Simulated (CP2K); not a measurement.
# BSi2N2H9 (SMILES BN[SiH2][SiH2]N) at IPEA1-xTB

What is the energy difference between two shapes of BSi2N2H9 at IPEA1-xTB? 

Program for the calculation: CP2K 2026.2.

1 further run of the same task is left out (set aside as unsound or not needed).

## (1) The structure to begin with

BSi2N2H9 has 14 atoms, charge 0, and is taken as a singlet. As SMILES, `BN[SiH2][SiH2]N`. Geometry: relaxed at GFN2-xTB. This is one conformer, not always the lowest.

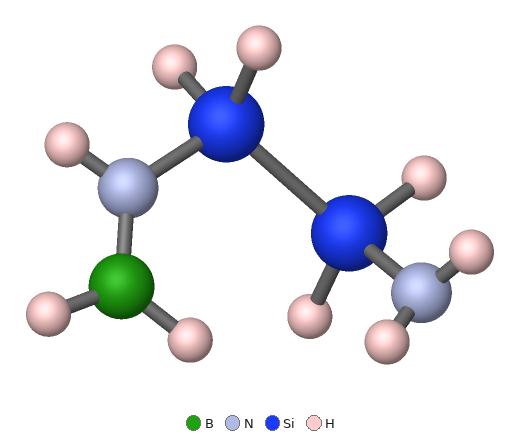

The structure, seen from a chosen angle (boron green, nitrogen light blue, silicon blue, hydrogen pink).

## (2) A single-point energy at IPEA1-xTB

Contents of job.inp:

```
&FORCE_EVAL
  METHOD Quickstep
  &DFT
    &QS
      METHOD XTB
      EPS_DEFAULT 1.0E-10
      &XTB
        GFN_TYPE TBLITE
        &TBLITE
          METHOD IPEA1
        &END TBLITE
        CHECK_ATOMIC_CHARGES F
      &END XTB
    &END QS
    &POISSON
      PERIODIC NONE
      POISSON_SOLVER ANALYTIC
    &END POISSON
    &SCF
      SCF_GUESS ATOMIC
      EPS_SCF 1.0E-06
      MAX_SCF 150
      ADDED_MOS 2
      &DIAGONALIZATION
        ALGORITHM STANDARD
      &END DIAGONALIZATION
      &MIXING
        METHOD DIRECT_P_MIXING
        ALPHA 0.4
      &END MIXING
      &SMEAR ON
        METHOD FERMI_DIRAC
        ELECTRONIC_TEMPERATURE [K] 300
      &END SMEAR
    &END SCF
    &PRINT
      &MOMENTS
        PERIODIC F
        REFERENCE COM
        MAX_MOMENT 1
      &END MOMENTS
      &MO ON
        ENERGIES T
        OCCUPATION_NUMBERS T
        NDIGITS 6
        &EACH
          QS_SCF 0
        &END EACH
        ADD_LAST NUMERIC
      &END MO
      &HIRSHFELD OFF
      &END HIRSHFELD
    &END PRINT
  &END DFT
  &SUBSYS
    &CELL
      ABC 16.8 16.7 16.5
      PERIODIC NONE
    &END CELL
    &COORD
      B      7.777670     9.811925     9.672825
      N      7.207900     9.903235     8.409745
      Si     7.391510     8.887015     6.988665
      Si     8.430650     6.883365     7.495045
      N     10.101060     6.946685     7.935175
      H      8.501500     8.917925     9.901965
      H      7.536760    10.621165    10.487945
      H      6.592240    10.689595     8.260505
      H      6.015390     8.761125     6.472945
      H      8.093390     9.749785     6.012055
      H      7.807080     6.166795     8.613405
      H      8.436550     6.010405     6.312355
      H     10.345180     7.417855     8.792245
      H     10.784610     7.168065     7.229145
    &END COORD
  &END SUBSYS
&END FORCE_EVAL

&GLOBAL
  PROJECT job
  RUN_TYPE ENERGY
  PRINT_LEVEL MEDIUM
&END GLOBAL
```

Launch:

```bash
$ OMP_NUM_THREADS=1 cp2k.psmp -i job.inp > job.out 2>&1
```

The program printed:

```text
CP2K| version string:                                       CP2K version 2026.2
[...]
 GLOBAL| Method name                                                        CP2K
[...]
 GLOBAL| Run type                                                         ENERGY
[...]
                             - Atoms:                                         14
[...]
                             - Spherical basis functions:                     51
[...]
 Number of electrons:                                                         30
[...]
  *** SCF run converged in    16 steps ***
[...]
  Fermi energy:                                                -0.28996197186892
[...]
 TB_DIPOLE| Moment [Debye]          0.87684580       0.41092454      -1.07278082
 TB_DIPOLE| Derivative [a.u.]       0.00000000       0.00000000       0.00000000
[...]
 ENERGY| Total FORCE_EVAL ( QS ) energy [hartree]            -18.223511678636154
[...]
```

Wall time 0.26 s (1 thread of Arm Neoverse V1, shared host).

## (3) The distorted shape

Contents of gas.inp:

```
&FORCE_EVAL
 METHOD QUICKSTEP
 &DFT
  CHARGE 0
  MULTIPLICITY 1
  ! Quickstep
  &QS
   METHOD XTB
   EPS_DEFAULT 1.0E-10
   &XTB
    GFN_TYPE TBLITE
    &TBLITE
     METHOD IPEA1
    &END TBLITE
    CHECK_ATOMIC_CHARGES F
   &END XTB
  &END QS
  &POISSON
   PERIODIC NONE
   POISSON_SOLVER ANALYTIC
  &END POISSON
  ! self-consistent field
  &SCF
   SCF_GUESS ATOMIC
   EPS_SCF 1.0E-06
   MAX_SCF 150
   ADDED_MOS 2
   &DIAGONALIZATION
    ALGORITHM STANDARD
   &END DIAGONALIZATION
   &MIXING
    METHOD DIRECT_P_MIXING
    ALPHA 0.4
   &END MIXING
   &SMEAR ON
    METHOD FERMI_DIRAC
    ELECTRONIC_TEMPERATURE [K] 300
   &END SMEAR
  &END SCF
  &PRINT
   &MOMENTS
    PERIODIC F
    REFERENCE COM
    MAX_MOMENT 1
   &END MOMENTS
   &MO ON
    ENERGIES T
    OCCUPATION_NUMBERS T
    NDIGITS 6
    &EACH
     QS_SCF 0
    &END EACH
    ADD_LAST NUMERIC
   &END MO
   &HIRSHFELD OFF
   &END HIRSHFELD
  &END PRINT
 &END DFT
 ! atoms, cell and kinds
 &SUBSYS
  &CELL
   ABC [angstrom] 16.7 16.6 16.4
   PERIODIC NONE
  &END CELL
  &COORD
   B      7.756076     9.774436     9.583566
   N      7.227605     9.892329     8.326874
   Si     7.291352     8.842518     6.909310
   Si     8.396906     6.893653     7.419496
   N     10.050662     7.054299     7.882650
   H      8.426171     8.888182     9.881795
   H      7.549686    10.565478    10.424315
   H      6.586616    10.617498     8.213338
   H      5.982064     8.730174     6.436618
   H      8.096706     9.704658     5.975684
   H      7.702571     6.129140     8.519892
   H      8.362384     5.982502     6.192878
   H     10.289732     7.295692     8.759698
   H     10.717936     7.145390     7.113472
  &END COORD
 &END SUBSYS
&END FORCE_EVAL

&GLOBAL
 PROJECT_NAME gas
 RUN_TYPE ENERGY
 PRINT_LEVEL MEDIUM
&END GLOBAL
```

Launch:

```bash
$ OMP_NUM_THREADS=1 cp2k.psmp gas.inp > gas.out
```

The program printed:

```text
CP2K| version string:                                       CP2K version 2026.2
[...]
 GLOBAL| Method name                                                        CP2K
[...]
 GLOBAL| Run type                                                         ENERGY
[...]
                             - Atoms:                                         14
[...]
                             - Spherical basis functions:                     51
[...]
 Number of electrons:                                                         30
[...]
  *** SCF run converged in    16 steps ***
[...]
  Fermi energy:                                                -0.28995941746519
[...]
 TB_DIPOLE| Moment [Debye]          0.79869947       0.02240218      -1.24204779
 TB_DIPOLE| Derivative [a.u.]       0.00000000       0.00000000       0.00000000
[...]
 ENERGY| Total FORCE_EVAL ( QS ) energy [hartree]            -18.204869117188668
[...]
```

Wall time 0.26 s (1 thread of Arm Neoverse V1, shared host).

## (4) Results

At IPEA1-xTB:

```
                                                  quantity         value
                                 first shape: total energy  -18.22351 Eh
    first shape: dipole moment (from atomic charges alone)        1.45 D
                                  first shape: HOMO energy     -11.21 eV
                                  first shape: LUMO energy      -6.99 eV
                                first shape: HOMO–LUMO gap       4.22 eV
                             distorted shape: total energy  -18.20487 Eh
distorted shape: dipole moment (from atomic charges alone)        1.48 D
                              distorted shape: HOMO energy     -11.14 eV
                              distorted shape: LUMO energy      -6.99 eV
                            distorted shape: HOMO–LUMO gap       4.15 eV
                    energy change with the atoms displaced      0.507 eV
```

What this shows: With the atoms displaced the energy rises by 0.51 eV (48.9 kJ/mol). The first shape isn't relaxed at this level, so the change isn't measured from a minimum. The dipole (first shape) comes from point charges on the atoms alone, without atomic dipoles, so it is partial. The dipole (distorted shape) comes from point charges on the atoms alone, without atomic dipoles, so it is partial.
